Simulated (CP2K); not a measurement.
# One shape, several levels: C4H6 (methylenecyclopropane)

We compute a comparison of 5 runs (HF/3-21G, AM1, DFTB2, GFN2-xTB, PM6) of C4H6 (methylenecyclopropane). 

The results are computed with CP2K 2026.2.

### Step 1. The system as given

The species is C4H6 (10 atoms), meant as a singlet with charge 0. SMILES: `C=C1CC1`. The C3–H7 distance was set to 1.411 Å, away from the relaxed value.

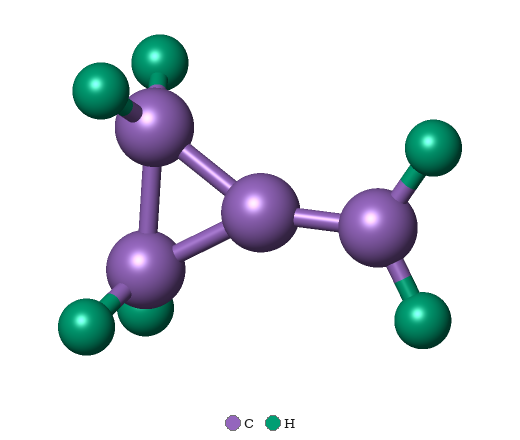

Viewed from a chosen angle; carbon purple, hydrogen teal.

### Step 2. The energy at HF/3-21G (run 1)

The input, gas.inp:

```
&GLOBAL
  PROJECT_NAME gas
  RUN_TYPE ENERGY
  PRINT_LEVEL MEDIUM
&END GLOBAL
&FORCE_EVAL
  METHOD Quickstep
  &DFT
    BASIS_SET_FILE_NAME ./3_21g.basis
    POTENTIAL_FILE_NAME POTENTIAL
    # Quickstep
    &QS
      METHOD GAPW
      EPS_DEFAULT 1.0E-10
    &END QS
    # plane-wave cutoff in Ry
    &MGRID
      CUTOFF 280
      REL_CUTOFF 50
      NGRIDS 4
    &END MGRID
    # isolated system
    &POISSON
      PERIODIC NONE
      POISSON_SOLVER MULTIPOLE
    &END POISSON
    # self-consistent field
    &SCF
      SCF_GUESS ATOMIC
      EPS_SCF 1.0E-07
      MAX_SCF 150
      ADDED_MOS 10
      &DIAGONALIZATION
        ALGORITHM STANDARD
      &END DIAGONALIZATION
      &MIXING
        METHOD DIRECT_P_MIXING
        ALPHA 0.4
      &END MIXING
    &END SCF
    # functional
    &XC
      &XC_FUNCTIONAL NONE
      &END XC_FUNCTIONAL
      &HF
        FRACTION 1
        &SCREENING
          EPS_SCHWARZ 1.0E-10
        &END SCREENING
        &MEMORY
          MAX_MEMORY 1050
        &END MEMORY
      &END HF
    &END XC
    # extra output
    &PRINT
      &MOMENTS
        PERIODIC F
        REFERENCE COM
        MAX_MOMENT 1
      &END MOMENTS
      &MO ON
        ENERGIES T
        OCCUPATION_NUMBERS T
        NDIGITS 6
        &EACH
          QS_SCF 0
        &END EACH
        ADD_LAST NUMERIC
      &END MO
      &LOWDIN ON
      &END LOWDIN
      &HIRSHFELD OFF
      &END HIRSHFELD
      &MO_MOLDEN ON
        NDIGITS 8
      &END MO_MOLDEN
    &END PRINT
  &END DFT
  # structure
  &SUBSYS
    # box in angstrom
    &CELL
      ABC 10.4 10.9 10.5
      PERIODIC NONE
    &END CELL
    &COORD
      C     -1.115291     1.009748    -0.971912
      C     -0.135941     0.421338    -0.321942
      C      0.690989    -0.764092    -0.130142
      C      0.887309     0.494138     0.714108
      H     -1.653261     0.497578    -1.762502
      H     -1.415731     2.025438    -0.737672
      H      0.122140    -1.892780     0.496620
      H      1.447779    -0.997292    -0.872242
      H      1.773849     1.092418     0.529908
      H      0.579499     0.457438     1.754168
    &END COORD
    &TOPOLOGY
      &CENTER_COORDINATES
      &END CENTER_COORDINATES
    &END TOPOLOGY
    &KIND C
      BASIS_SET 3-21G
      POTENTIAL ALL
      LEBEDEV_GRID 194
      RADIAL_GRID 100
    &END KIND
    &KIND H
      BASIS_SET 3-21G
      POTENTIAL ALL
      LEBEDEV_GRID 194
      RADIAL_GRID 100
    &END KIND
  &END SUBSYS
&END FORCE_EVAL
```

On the command line:

```
$ OMP_NUM_THREADS=1 cp2k.psmp -i gas.inp -o gas.out
```

The log of the run:

```text
CP2K| version string:                                       CP2K version 2026.2
[...]
 GLOBAL| Method name                                                        CP2K
[...]
 GLOBAL| Run type                                                         ENERGY
[...]
 DFT| Spin restricted Kohn-Sham (RKS) calculation                            RKS
 DFT| Multiplicity                                                             1
[...]
 DFT| Charge                                                                   0
[...]
 QS| Method:                                                                GAPW
[...]
 QS| Density cutoff [a.u.]:                                                140.0
[...]
 QS| Relative density cutoff [a.u.]:                                        25.0
[...]
                             - Atoms:                                         10
[...]
                             - Spherical basis functions:                     48
[...]
 Number of electrons:                                                         30
[...]
     1 P_Mix/Diag. 0.40E+00    0.4     0.57292838      -155.6454330575 -1.56E+02
[...]
    16 DIIS/Diag.  0.81E-07    0.3     0.00000010      -153.9753254855 -6.25E-13
  *** SCF run converged in    16 steps ***
[...]
  Overlap energy of the core charge distribution:               0.00001257066245
  Self energy of the core charge distribution:               -124.91383022942121
  Core Hamiltonian energy:                                    -25.93595693645171
  Hartree energy:                                              52.04869167200517
  Exchange-correlation energy:                                  0.00000000000000
  Hartree-Fock Exchange energy:                               -22.64138251759868
[...]
 ENERGY| Total FORCE_EVAL ( QS ) energy [hartree]           -153.975325485485882
[...]
```

Wall time 5.4 s (1 thread of Arm Neoverse V2, shared host); peak memory 0.6 GiB.

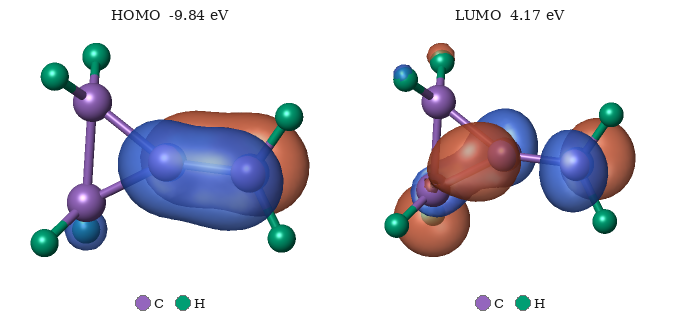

Frontier orbitals of this run, surfaces at ±0.2 Å^-3/2.

### Step 3. The energy at AM1 (run 2)

The input, qs.inp:

```
&FORCE_EVAL
  METHOD QUICKSTEP
  &DFT
    # Quickstep
    &QS
      METHOD AM1
      EPS_DEFAULT 1.0E-10
      &SE
        &COULOMB
          CUTOFF [angstrom] 50
          RC_RANGE [angstrom] 0
        &END COULOMB
        &EXCHANGE
          CUTOFF [angstrom] 50
          RC_RANGE [angstrom] 0
        &END EXCHANGE
      &END SE
    &END QS
    &POISSON
      PERIODIC NONE
      POISSON_SOLVER ANALYTIC
    &END POISSON
    # self-consistent field
    &SCF
      SCF_GUESS ATOMIC
      EPS_SCF 1.0E-07
      MAX_SCF 100
      ADDED_MOS 2
      &DIAGONALIZATION
        ALGORITHM STANDARD
      &END DIAGONALIZATION
      &MIXING
        METHOD DIRECT_P_MIXING
        ALPHA 0.4
      &END MIXING
    &END SCF
    # extra output
    &PRINT
      &MOMENTS
        PERIODIC F
        REFERENCE COM
        MAX_MOMENT 1
      &END MOMENTS
      &MO ON
        ENERGIES T
        OCCUPATION_NUMBERS T
        NDIGITS 6
        &EACH
          QS_SCF 0
        &END EACH
        ADD_LAST NUMERIC
      &END MO
      &HIRSHFELD OFF
      &END HIRSHFELD
    &END PRINT
  &END DFT
  # structure
  &SUBSYS
    # box in angstrom
    &CELL
      ABC 15.4 15.9 15.5
      PERIODIC NONE
    &END CELL
    &COORD
      C      6.524415     8.893419     6.782255
      C      7.503765     8.305009     7.432225
      C      8.330695     7.119579     7.624025
      C      8.527015     8.377809     8.468275
      H      5.986445     8.381249     5.991665
      H      6.223975     9.909109     7.016495
      H      7.761846     5.990891     8.250787
      H      9.087485     6.886379     6.881925
      H      9.413555     8.976089     8.284075
      H      8.219205     8.341109     9.508335
    &END COORD
  &END SUBSYS
&END FORCE_EVAL

&GLOBAL
  PROJECT qs
  RUN_TYPE ENERGY
  PRINT_LEVEL MEDIUM
&END GLOBAL
```

On the command line:

```
$ OMP_NUM_THREADS=1 cp2k.psmp qs.inp > qs.out
```

The log of the run:

```text
CP2K| version string:                                       CP2K version 2026.2
[...]
 GLOBAL| Method name                                                        CP2K
[...]
 GLOBAL| Run type                                                         ENERGY
[...]
                             - Atoms:                                         10
[...]
                             - Spherical basis functions:                     22
[...]
 Number of electrons:                                                         22
[...]
     1 P_Mix/Diag. 0.40E+00    0.0     0.75958256       -14.8408328527 -1.48E+01
[...]
    16 DIIS/Diag.  0.38E-07    0.0     0.00000005       -21.7434797298 -7.82E-14
  *** SCF run converged in    16 steps ***
  Core-core repulsion energy [eV]:                           1341.98000353097837
  Core Hamiltonian energy [eV]:                              -903.40143100716000
  Two-electron integral energy [eV]:                        -2060.49749165636149
  Electronic energy [eV]:                                   -1933.65017683534052
  Total energy [eV]:                                         -591.67017330436238
  Atomic reference energy [eV]:                               594.83984102578768
  Heat of formation [kcal/mol]:                                73.09427989240028
[...]
 SE_DIPOLE| Moment [Debye]         -0.04994362       0.17612227      -0.10432588
 SE_DIPOLE| Derivative [a.u.]       0.00000000       0.00000000       0.00000000
 ENERGY| Total FORCE_EVAL ( QS ) energy [hartree]            -21.743479729782493
[...]
```

Wall time 0.22 s (1 thread of Arm Neoverse V2, shared host).

Runs 3 to 4 aren't shown in full; the table further down has their settings and results.

### Step 4. The energy at PM6 (run 5)

The input, qs.inp:

```
&GLOBAL
 PROJECT qs
 RUN_TYPE ENERGY
 PRINT_LEVEL MEDIUM
&END

&FORCE_EVAL
 METHOD QS
 &DFT
  CHARGE 0
  MULTIPLICITY 1
  &QS
   METHOD PM6
   EPS_DEFAULT 1.0E-10
   &SE
    &COULOMB
     CUTOFF [angstrom] 50
     RC_RANGE [angstrom] 0
    &END
    &EXCHANGE
     CUTOFF [angstrom] 50
     RC_RANGE [angstrom] 0
    &END
   &END
  &END
  &POISSON
   PERIODIC NONE
   POISSON_SOLVER ANALYTIC
  &END
  &SCF
   SCF_GUESS ATOMIC
   EPS_SCF 1.0E-07
   MAX_SCF 150
   &DIAGONALIZATION
    ALGORITHM STANDARD
   &END
   &MIXING
    METHOD DIRECT_P_MIXING
    ALPHA 0.4
   &END
  &END
  &PRINT
   &MOMENTS
    PERIODIC F
    REFERENCE COM
    MAX_MOMENT 1
   &END
   &MO ON
    ENERGIES T
    OCCUPATION_NUMBERS T
    NDIGITS 6
    &EACH
     QS_SCF 0
    &END
    ADD_LAST NUMERIC
   &END
   &HIRSHFELD OFF
   &END
  &END
 &END
 &SUBSYS
  &CELL
   ABC [angstrom] 13.4 13.9 13.5
   PERIODIC NONE
  &END
  &COORD
   C     -1.115291     1.009748    -0.971912
   C     -0.135941     0.421338    -0.321942
   C      0.690989    -0.764092    -0.130142
   C      0.887309     0.494138     0.714108
   H     -1.653261     0.497578    -1.762502
   H     -1.415731     2.025438    -0.737672
   H      0.122140    -1.892780     0.496620
   H      1.447779    -0.997292    -0.872242
   H      1.773849     1.092418     0.529908
   H      0.579499     0.457438     1.754168
  &END
  &TOPOLOGY
   &CENTER_COORDINATES
   &END
  &END
 &END
&END
```

On the command line:

```
$ OMP_NUM_THREADS=1 cp2k.psmp -i qs.inp -o qs.out
```

The log of the run:

```text
CP2K| version string:                                       CP2K version 2026.2
[...]
 GLOBAL| Method name                                                        CP2K
[...]
 GLOBAL| Run type                                                         ENERGY
[...]
                             - Atoms:                                         10
[...]
                             - Spherical basis functions:                     22
[...]
 Number of electrons:                                                         22
[...]
     1 P_Mix/Diag. 0.40E+00    0.0     0.76043276       -14.2707900609 -1.43E+01
[...]
    21 DIIS/Diag.  0.25E-07    0.0     0.00000004       -20.9051002072 -4.26E-14
  *** SCF run converged in    21 steps ***
  Core-core repulsion energy [eV]:                           1383.96271641481735
  Core Hamiltonian energy [eV]:                              -905.28938049509736
  Two-electron integral energy [eV]:                        -2095.06008443272458
  Electronic energy [eV]:                                   -1952.81942271145977
  Total energy [eV]:                                         -568.85670629664241
  Atomic reference energy [eV]:                               571.48617102578760
  Heat of formation [kcal/mol]:                                60.63690196299405
[...]
 SE_DIPOLE| Moment [Debye]         -0.12325915       0.53691856      -0.33582027
 SE_DIPOLE| Derivative [a.u.]       0.00000000       0.00000000       0.00000000
 ENERGY| Total FORCE_EVAL ( QS ) energy [hartree]            -20.905100207154014
[...]
```

It took 0.22 s on 1 thread of Arm Neoverse V2, shared host.

### Step 5. The series

```csv
run,level,scheme,iteration cap,energy (Eh),dipole moment (D),HOMO energy (eV),LUMO energy (eV),wall time
1,HF/3-21G,GAPW,150,-153.975325,0.30,-9.84,4.17,5.4 s
2,AM1,–,100,-21.743480,0.21,-10.05,1.14,0.22 s
3,DFTB2,–,150,-9.008107,0.43,-6.73,-1.04,0.22 s
4,GFN2-xTB,–,150,-11.513010,0.38,-10.90,-5.67,0.22 s
5,PM6,–,150,-20.905100,0.65,-10.12,–,0.22 s
```

### Step 6. What came out

| quantity | value |
| --- | --- |
| run 5: total energy | -20.90510 Eh |
| run 5: dipole moment | 0.65 D |
| run 5: HOMO energy | -10.12 eV |
| run 5: heat of formation | 60.6 kcal/mol |

**Reading.** The dipole moment (its size) runs from 0.21 D (AM1) to 0.65 D (PM6). Some of these are taken from atomic charges alone. Over runs 1, 2, 3, 4 the HOMO–LUMO gap runs from 5.22 eV (GFN2-xTB) to 14.01 eV (HF/3-21G). The two ends differ in method and basis and Hamiltonian. Force-field and semi-empirical energies have zeros of their own, so their totals don't compare. All runs together took 6.3 s, the longest 5.4 s.
